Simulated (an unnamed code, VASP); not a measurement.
# Cross-check of CsH between VASP and the unnamed code, part 2 of 2

Aim: how closely do two programs agree when they are given the same cell, functional and k mesh? The cell is generated by rule, not measured, and may not be a known phase. The cell is taken from a series of VASP runs on this material, whose earlier steps may have relaxed, scaled or displaced it; both programs get it as it stands. Valence electrons are named where the data sets of a main pair hold unlike numbers.

VASP 6.6.1 and the unnamed code.

So far. Step 3 (VASP: band structure, PBE): The run ends at a pressure of 1.15 GPa. Step 6 (unnamed code: single point, PBE): The run ends at a pressure of 1.23 GPa.

### 7. VASP: single point, PBE

Level of this step: PBE; plane waves and PAW (Cs_sv, H); invented cell (VASP).

The same cell, functional, mesh and smearing now go to VASP, with its own data sets.

Contents of INCAR:

```
SYSTEM = CsH
PREC = Accurate
ENCUT = 400
EDIFF = 1E-08
NELM = 100
ISMEAR = 0
SIGMA = 0.02
LREAL = .FALSE.
ALGO = Normal
GGA = PE
NBANDS = 11
LORBIT = 11
LWAVE = .FALSE.
LCHARG = .FALSE.
KPAR = 4
```

Contents of POSCAR:

```
CsH
1.0
    0.0000000000      3.3322300000      3.3322300000
    3.3322300000      0.0000000000      3.3322300000
    3.3322300000      3.3322300000      0.0000000000
Cs H
1 1
Direct
    0.0000000000      0.0000000000      0.0000000000
    0.2500000000      0.2500000000      0.2500000000
```

Contents of KPOINTS:

```
Automatic mesh
0
Gamma
8 8 8
0 0 0
```

Contents of KPOINTS_OPT:

```
points round the band edges
26
Reciprocal
  0.5000000000   0.2500000000   0.7500000000 1
  0.5000000000   0.5000000000   0.0000000000 1
  0.5000000000   0.2457572730   0.7457572730 1
  0.5000000000   0.2542427270   0.7542427270 1
  0.4957572730   0.2500000000   0.7457572730 1
  0.5042427270   0.2500000000   0.7542427270 1
  0.4957572730   0.2457572730   0.7500000000 1
  0.5042427270   0.2542427270   0.7500000000 1
  0.5000000000   0.2340897737   0.7340897737 1
  0.5000000000   0.2659102263   0.7659102263 1
  0.4840897737   0.2500000000   0.7340897737 1
  0.5159102263   0.2500000000   0.7659102263 1
  0.4840897737   0.2340897737   0.7500000000 1
  0.5159102263   0.2659102263   0.7500000000 1
  0.5000000000   0.4957572730  -0.0042427270 1
  0.5000000000   0.5042427270   0.0042427270 1
  0.4957572730   0.5000000000  -0.0042427270 1
  0.5042427270   0.5000000000   0.0042427270 1
  0.4957572730   0.4957572730  -0.0000000000 1
  0.5042427270   0.5042427270   0.0000000000 1
  0.5000000000   0.4840897737  -0.0159102263 1
  0.5000000000   0.5159102263   0.0159102263 1
  0.4840897737   0.5000000000  -0.0159102263 1
  0.5159102263   0.5000000000   0.0159102263 1
  0.4840897737   0.4840897737  -0.0000000000 1
  0.5159102263   0.5159102263   0.0000000000 1
```

PAW data sets: Cs_sv and H (PBE family, release 64).

Run with:

```bash
$ mpirun -np 4 vasp_std
```

Numbers of over 12 decimals in the logs are rounded to 6 here.

Log:

```text
[... set-up lines as in an earlier step ...]
 entering main loop
       N       E                     dE             d eps       ncg     rms          rms(c)
DAV:   1     0.409217428649E+02    0.40922E+02   -0.33698E+03   638   0.592E+02
DAV:   2    -0.170997024196E+01   -0.42632E+02   -0.40439E+02   785   0.107E+02
DAV:   3    -0.537772656012E+01   -0.36678E+01   -0.36638E+01   777   0.356E+01
DAV:   4    -0.541103881366E+01   -0.33312E-01   -0.33310E-01   758   0.394E+00
[...]
DAV:  15    -0.439927244056E+01    0.65985E-07   -0.57832E-08   741   0.104E-03    0.187E-04
DAV:  16    -0.439927245332E+01   -0.12759E-07   -0.82469E-09   738   0.432E-04    0.110E-04
DAV:  17    -0.439927245262E+01    0.69440E-09   -0.54682E-10   384   0.132E-04
   1 F= -.43992725E+01 E0= -.43992725E+01  d E =-.233018E-29
 Start KPOINTS_OPT (optional k-point list driver)
k-point batch [1-26\26]
       N       E                     dE             ncg
DAV:   1    -0.116609992203E+04   -0.83538E+04      572
DAV:   2    -0.221842978732E+04   -0.10523E+04      769
DAV:   3    -0.229103575041E+04   -0.72606E+02      689
DAV:   4    -0.229166110087E+04   -0.62535E+00      825
DAV:   5    -0.229166368135E+04   -0.25805E-02      823
DAV:   6    -0.229166369301E+04   -0.11660E-04      889
DAV:   7    -0.229166369303E+04   -0.15509E-07      798
DAV:   8    -0.229166369303E+04    0.55115E-09      877
```

Hardware: 4 MPI ranks of Intel Xeon 6975P-C (Granite Rapids), shared host.

OUTCAR, selected parts (step 7):

```text
  Total        0.5325418      0.5325418      0.5325418     -0.0000000      0.0000000     -0.0000000
  in kB       11.5300009     11.5300009     11.5300009     -0.0000000      0.0000000     -0.0000000
  external PRESSURE =      11.5300009 kB  Pullay stress =       0.0000000 kB

 POSITION                                       TOTAL-FORCE (eV/Angst)
 -----------------------------------------------------------------------------------
      0.00000      0.00000      0.00000         0.000000      0.000000      0.000000
      1.66612      1.66612      1.66612        -0.000000     -0.000000     -0.000000
 -----------------------------------------------------------------------------------
    total drift:                                0.000000      0.000000      0.000000

  FREE ENERGIE OF THE ION-ELECTRON SYSTEM (eV)
  ---------------------------------------------------
  free  energy   TOTEN  =        -4.3992724526 eV

  energy  without entropy=       -4.3992724526  energy(sigma->0) =       -4.39927245

[... 1 part as in an earlier step ...]

[... 2 further parts left out ...]
[key lines of the parts left out:]
E-fermi :  -0.3817
```

The run ends at a pressure of 1.15 GPa.

### 8. Side by side

Compared:

```tsv
quantity	unnamed code	VASP	difference
pressure (GPa)	1.23	1.15	+0.08
gap as sampled (VASP's with further points off the mesh) (eV)	2.749	2.744	+0.005
```

The unnamed code's pressure holds a Pulay correction of 0.02 GPa; VASP's holds none.

### 9. Other set-ups

Further runs change the set-up of one program: the unnamed code's method, potentials or start, or VASP's data sets, cutoff or form of LDA. The table gives the unnamed code less VASP for each quantity, since a change that brings one quantity closer may part another.

```tsv
run	pressure (GPa)	gap as sampled (VASP's with further points off the mesh) (eV)
as above	0.078	0.0053
The unnamed code's all-electron LAPW method	0.077	0.0052
```

The further unnamed-code run took 12 s on 2 threads of Arm Neoverse N1, shared host.

### 10. VASP: band structure, PBE, spin-orbit coupling

The same path points are solved in both programs, so levels can be compared one by one.

Contents of INCAR:

```
SYSTEM = CsH
PREC = Accurate
ENCUT = 400
EDIFF = 1E-06
NELM = 100
ISMEAR = 0
SIGMA = 0.02
LREAL = .FALSE.
ALGO = Normal
GGA = PE
LNONCOLLINEAR = .TRUE.
MAGMOM = 0 0 0 0 0 0
NBANDS = 22
GGA_COMPAT = .FALSE.
LASPH = .TRUE.
LSORBIT = .TRUE.
LORBIT = 11
LWAVE = .FALSE.
LCHARG = .FALSE.
KPAR = 4
ISIF = 2
```

POSCAR is that of step 7.

KPOINTS is that of step 7.

Contents of KPOINTS_OPT:

```
Line mode
16
Line-mode
Reciprocal
  0.00000000   0.00000000   0.00000000 GAMMA
  0.50000000   0.00000000   0.50000000 X

  0.50000000   0.00000000   0.50000000 X
  0.50000000   0.25000000   0.75000000 W

  0.50000000   0.25000000   0.75000000 W
  0.37500000   0.37500000   0.75000000 K

  0.37500000   0.37500000   0.75000000 K
  0.00000000   0.00000000   0.00000000 GAMMA

  0.00000000   0.00000000   0.00000000 GAMMA
  0.50000000   0.50000000   0.50000000 L

  0.50000000   0.50000000   0.50000000 L
  0.62500000   0.25000000   0.62500000 U

  0.62500000   0.25000000   0.62500000 U
  0.50000000   0.25000000   0.75000000 W

  0.50000000   0.25000000   0.75000000 W
  0.50000000   0.50000000   0.50000000 L

  0.50000000   0.50000000   0.50000000 L
  0.37500000   0.37500000   0.75000000 K

  0.62500000   0.25000000   0.62500000 U
  0.50000000   0.00000000   0.50000000 X
```

Run with:

```bash
$ mpirun -np 4 vasp_ncl
```

Log:

```text
[... set-up lines as in an earlier step ...]
 entering main loop
       N       E                     dE             d eps       ncg     rms          rms(c)
DAV:   1     0.505187028719E+02    0.50519E+02   -0.32455E+03  1892   0.598E+02
DAV:   2    -0.136465031674E+00   -0.50655E+02   -0.48385E+02  2422   0.121E+02
DAV:   3    -0.551178620563E+01   -0.53753E+01   -0.53581E+01  2390   0.439E+01
DAV:   4    -0.557481119664E+01   -0.63025E-01   -0.63015E-01  2254   0.552E+00
[...]
DAV:  13    -0.456271607985E+01    0.30404E-04   -0.10786E-04  2232   0.396E-02    0.736E-03
DAV:  14    -0.456271519539E+01    0.88446E-06   -0.13678E-05  2154   0.141E-02    0.158E-03
DAV:  15    -0.456271569533E+01   -0.49994E-06   -0.34290E-07  1812   0.332E-03
   1 F= -.45627157E+01 E0= -.45627157E+01  d E =-.599704E-15  mag=    -0.0000    -0.0000    -0.0000
 Start KPOINTS_OPT (optional k-point list driver)
k-point batch [1-43\160]
       N       E                     dE             ncg
DAV:   1    -0.175874763666E+04   -0.10806E+05     1892
DAV:   2    -0.387352005869E+04   -0.21148E+04     2580
DAV:   3    -0.409145320028E+04   -0.21793E+03     2368
DAV:   4    -0.409406651750E+04   -0.26133E+01     2516
DAV:   5    -0.409408335589E+04   -0.16838E-01     2228
DAV:   6    -0.409408350981E+04   -0.15393E-03     2578
DAV:   7    -0.409408351130E+04   -0.14840E-05     2060
DAV:   8    -0.409408351140E+04   -0.10094E-06     1762
[...]
k-point batch [130-160\160]
       N       E                     dE             ncg
DAV:   1     0.144283556945E+04   -0.90959E+04     1364
DAV:   2    -0.348714245889E+02   -0.14777E+04     1860
DAV:   3    -0.184558754479E+03   -0.14969E+03     1728
DAV:   4    -0.186320624762E+03   -0.17619E+01     1900
DAV:   5    -0.186332392076E+03   -0.11767E-01     1780
DAV:   6    -0.186332499188E+03   -0.10711E-03     1890
DAV:   7    -0.186332500282E+03   -0.10936E-05     1610
DAV:   8    -0.186332500365E+03   -0.83818E-07     1398
```

From OUTCAR (step 10):

```text
  Total        0.5270818      0.5270818      0.5270818      0.0000000      0.0000000      0.0000000
  in kB       11.4117881     11.4117881     11.4117881      0.0000000      0.0000000      0.0000000
  external PRESSURE =      11.4117881 kB  Pullay stress =       0.0000000 kB

 POSITION                                       TOTAL-FORCE (eV/Angst)
 -----------------------------------------------------------------------------------
      0.00000      0.00000      0.00000        -0.000000      0.000000      0.000000
      1.66612      1.66612      1.66612         0.000000     -0.000000     -0.000000
 -----------------------------------------------------------------------------------
    total drift:                                0.000000      0.000000      0.000000

  FREE ENERGIE OF THE ION-ELECTRON SYSTEM (eV)
  ---------------------------------------------------
  free  energy   TOTEN  =        -4.5627156953 eV

  energy  without entropy=       -4.5627156953  energy(sigma->0) =       -4.56271570

 magnetization (x)
# of ion       s       p       d       tot
------------------------------------------
    1       -0.000   0.000  -0.000  -0.000
    2        0.000   0.000   0.000   0.000
--------------------------------------------------
tot         -0.000   0.000  -0.000  -0.000

 magnetization (y)
# of ion       s       p       d       tot
------------------------------------------
    1       -0.000   0.000   0.000   0.000
    2        0.000   0.000   0.000   0.000
--------------------------------------------------
tot         -0.000   0.000   0.000   0.000

 magnetization (z)
# of ion       s       p       d       tot
------------------------------------------
    1       -0.000  -0.000  -0.000  -0.000
    2       -0.000   0.000   0.000  -0.000
--------------------------------------------------
tot         -0.000  -0.000  -0.000  -0.000

[... 1 part as in an earlier step ...]

[... 2 further parts left out ...]
[key lines of the parts left out:]
E-fermi :  -0.3695
```

The run ends at a pressure of 1.14 GPa.

### 11. The unnamed code: band structure, PBE, spin-orbit coupling

The same cell, functional, mesh and smearing now go to the unnamed code, which takes its cutoff from its data sets.

The cell is taken from a series of VASP runs on this material, whose earlier steps may have relaxed, scaled or displaced it; both programs get it as it stands.

Contents of input.yaml:

```yaml
crystal:
  lattice:
    - [0.0, 3.33223, 3.33223]
    - [3.33223, 0.0, 3.33223]
    - [3.33223, 3.33223, 0.0]
  atoms:
    - { symbol: Cs, position: [0.0, 0.0, 0.0] }
    - { symbol: H, position: [0.25, 0.25, 0.25] }
hamiltonian:
  xc: pbe
  pseudopotentials: { kind: paw_fr }
magnetization:
  noncollinear: true
  spin_orbit: true
kpoints:
  mp_grid: { grid: [8, 8, 8] }
  band_path:
    path:
      - [0.0, 0.0, 0.0]
      - [0.16667, 0.0, 0.16667]
      - [0.33333, 0.0, 0.33333]
      - [0.5, 0.0, 0.5]
      - [0.5, 0.08333, 0.58333]
      - [0.5, 0.18333, 0.68333]
      - [0.5, 0.25, 0.75]
      - [0.45, 0.3, 0.75]
      - [0.40833, 0.34167, 0.75]
      - [0.35, 0.35, 0.7]
      - [0.225, 0.225, 0.45]
      - [0.075, 0.075, 0.15]
      - [0.03333, 0.03333, 0.03333]
      - [0.23333, 0.23333, 0.23333]
      - [0.4, 0.4, 0.4]
      - [0.51667, 0.46667, 0.51667]
      - [0.55833, 0.38333, 0.55833]
      - [0.60833, 0.28333, 0.60833]
      - [0.60833, 0.25, 0.64167]
      - [0.55833, 0.25, 0.69167]
      - [0.51667, 0.25, 0.73333]
      - [0.5, 0.3, 0.7]
      - [0.5, 0.38333, 0.61667]
      - [0.5, 0.48333, 0.51667]
      - [0.475, 0.475, 0.55]
      - [0.425, 0.425, 0.65]
      - [0.38333, 0.38333, 0.73333]
      - [0.59167, 0.18333, 0.59167]
      - [0.55, 0.1, 0.55]
      - [0.5, 0.0, 0.5]
    npoints: 1
scf:
  occupations: { method: gaussian, width: 0.02 }
  n_extra_bands: 14
output:
  forces: true
  stress: true
  eigenvalues: true
```

Run with:

```bash
$ dft run input.yaml --threads 2 --pin off --max-ram 4608MiB --backend cpu --events-out ev --progress --plain --runs-dir out
```

Log:

```text
[...]
non-collinear run that drives no moment, with spin-orbit: no starting moment large enough to seed its density (crystal.atoms[].spin), no starting occupations that ask for one, no magnetisation constraint and no magnetic field, so the semilocal B_xc is pinned to zero
Crystal: 2 atoms, lattice volume = 74.001 Å³
[...]
k-point 0: bands = [... 6 lower, -4.8289, -4.8289, 1.0219, 1.0219, 6.6006, 6.6006, 7.4111, 7.4111, ... 10 higher]
  k-point 1: bands = [... 6 lower, -4.8409, -4.8409, 1.1962, 1.1962, 6.0340, 6.0340, 7.5165, 7.5216, ... 10 higher]
  k-point 2: bands = [... 6 lower, -4.8693, -4.8693, 1.5566, 1.5566, 5.6914, 5.6914, 7.5848, 7.5921, ... 10 higher]
  k-point 28: bands = [... 6 lower, -5.1488, -5.1146, 2.1845, 2.3188, 5.7594, 5.7635, 6.5834, 6.6955, ... 10 higher]
[key lines of the parts left out:]
SCF converged after 7 iterations
Magnetization: |M| = 0.0000 μB,  M = (+0.0000, +0.0000, +0.0000) μB
Free energy (F): -5691.062552 eV
Fermi energy:    3.659893 eV
P = ⅓ Tr σ = 1.2250 GPa (12.250 kbar)
```

Wall time 15 s (2 threads of Arm Neoverse N1, shared host); peak memory 0.47 GiB; 30 s of CPU time.

### 12. Differences

What differs besides the data sets and the points named for the pairs above, as far as they apply: spin-orbit coupling enters by fully relativistic files in the unnamed code and inside the spheres in VASP. Total energies have different zeros and are not compared.

Both answers:

```tsv
quantity	unnamed code	VASP	difference
pressure (GPa)	1.22	1.14	+0.08
gap over the path points (eV)	2.682	2.676	+0.006
```

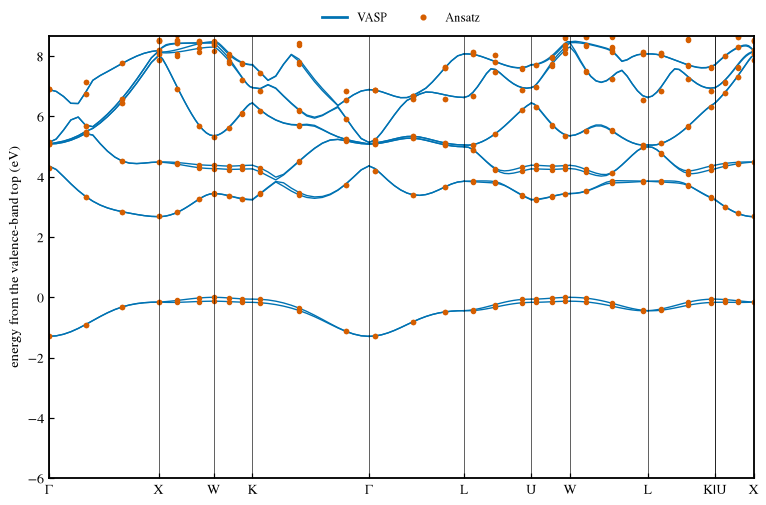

Bands from VASP (lines) and levels from the unnamed code (dots). Dots without a line are higher empty bands that the VASP plot leaves out.

Levels at points of the path, from each program's valence-band top (eV; 8 filled, then empty):

```tsv
k (reciprocal lattice)	unnamed code	VASP
0.000 0.000 0.000	-8.82 -8.82 -7.15 -7.15 -7.15 -7.15 -1.30 -1.30 4.28 4.28 5.09 5.09 5.09 5.09	-8.77 -8.77 -7.16 -7.16 -7.16 -7.16 -1.29 -1.29 4.36 4.36 5.09 5.09 5.09 5.09
0.167 0.000 0.167	-8.89 -8.89 -7.30 -7.30 -7.20 -7.20 -0.91 -0.91 3.33 3.33 5.43 5.43 5.49 5.49	-8.84 -8.84 -7.31 -7.31 -7.22 -7.22 -0.91 -0.91 3.35 3.35 5.43 5.43 5.50 5.50
0.333 0.000 0.333	-9.03 -9.03 -7.55 -7.55 -7.31 -7.31 -0.32 -0.32 2.84 2.84 4.51 4.51 6.46 6.46	-8.98 -8.98 -7.56 -7.56 -7.33 -7.33 -0.32 -0.32 2.84 2.84 4.52 4.52 6.50 6.50
0.500 0.000 0.500	-9.10 -9.10 -7.65 -7.65 -7.37 -7.37 -0.16 -0.16 2.68 2.68 4.47 4.47 7.88 7.88	-9.05 -9.05 -7.66 -7.66 -7.38 -7.38 -0.16 -0.16 2.68 2.68 4.49 4.49 8.02 8.02
0.500 0.083 0.583	-9.11 -9.09 -7.66 -7.62 -7.38 -7.38 -0.17 -0.10 2.82 2.82 4.41 4.46 6.92 6.93	-9.06 -9.04 -7.68 -7.64 -7.40 -7.40 -0.17 -0.10 2.82 2.82 4.42 4.47 6.98 6.99
0.500 0.183 0.683	-9.12 -9.07 -7.66 -7.57 -7.44 -7.42 -0.14 -0.02 3.26 3.26 4.29 4.40 5.67 5.67	-9.07 -9.02 -7.68 -7.59 -7.46 -7.44 -0.14 -0.02 3.26 3.26 4.30 4.40 5.71 5.71
0.500 0.250 0.750	-9.12 -9.07 -7.66 -7.55 -7.47 -7.43 -0.13 0.00 3.44 3.44 4.26 4.38 5.33 5.33	-9.07 -9.02 -7.68 -7.56 -7.48 -7.45 -0.13 0.00 3.44 3.44 4.27 4.38 5.36 5.36
0.450 0.300 0.750	-9.11 -9.07 -7.67 -7.56 -7.45 -7.42 -0.15 -0.02 3.37 3.37 4.24 4.35 5.61 5.62	-9.06 -9.02 -7.68 -7.58 -7.46 -7.43 -0.14 -0.02 3.36 3.37 4.25 4.35 5.64 5.66
0.408 0.342 0.750	-9.11 -9.07 -7.67 -7.58 -7.42 -7.40 -0.17 -0.05 3.27 3.28 4.25 4.37 6.09 6.11	-9.06 -9.02 -7.68 -7.59 -7.44 -7.41 -0.16 -0.05 3.27 3.28 4.25 4.37 6.13 6.15
0.350 0.350 0.700	-9.11 -9.06 -7.67 -7.57 -7.41 -7.38 -0.18 -0.07 3.43 3.45 4.15 4.29 6.19 6.20	-9.06 -9.01 -7.68 -7.58 -7.43 -7.40 -0.18 -0.07 3.43 3.45 4.16 4.29 6.21 6.22
```

Among the levels compared at these points, filled levels agree within 53 meV and empty ones within 143 meV. The unnamed code's pressure holds a Pulay correction of 0.02 GPa; VASP's holds none.

### 13. Other set-ups

Further runs change the set-up of one program: the unnamed code's method, potentials or start, or VASP's data sets, cutoff or form of LDA. The table gives the unnamed code less VASP for each quantity, since a change that brings one quantity closer may part another.

```tsv
run	pressure (GPa)	gap over the path points (eV)
as above	0.084	0.0061
The unnamed code's all-electron LAPW method	0.083	0.0060
```

The further unnamed-code run took 43 s on 2 threads of Arm Neoverse N1, shared host.

### 14. Summary of results

| Quantity | Value |
| --- | --- |
| largest difference of a filled level at the path points (band structure, PBE) | 7.7 meV |
| difference in gap as sampled (VASP's with further points off the mesh) (single point, PBE) | 0.0053 eV |
| largest difference of a filled level at the path points (band structure, PBE, spin-orbit coupling) | 53 meV |

What this shows: The largest difference of a filled level at the path points is 53 meV (band structure, PBE, spin-orbit coupling), within the 80 meV picked in this series as the mark of a large difference. For band structure, PBE, no further run moves any of the tabulated differences by more than a quarter of its size. For single point, PBE, no further run moves any of the tabulated differences by more than a quarter of its size. For band structure, PBE, spin-orbit coupling, no further run moves any of the tabulated differences by more than a quarter of its size. 3 further runs of this series are not shown here. Such differences can come from data sets, numerical settings and the points named under the comparisons, not from the functional's error against experiment.

[Lines on the potential files, build, host, timing and source positions are cut from VASP's logs without a mark.]

[Logs are printed without paths, hosts, clocks, repeated set-up lines and the standing remarks that a program may print on its own settings, such as how far it seeks lower states.]

[Hosts, paths, dates, database ids (printed as entryN), source tags and the programs' standing remarks are cut or masked in the printed files.]
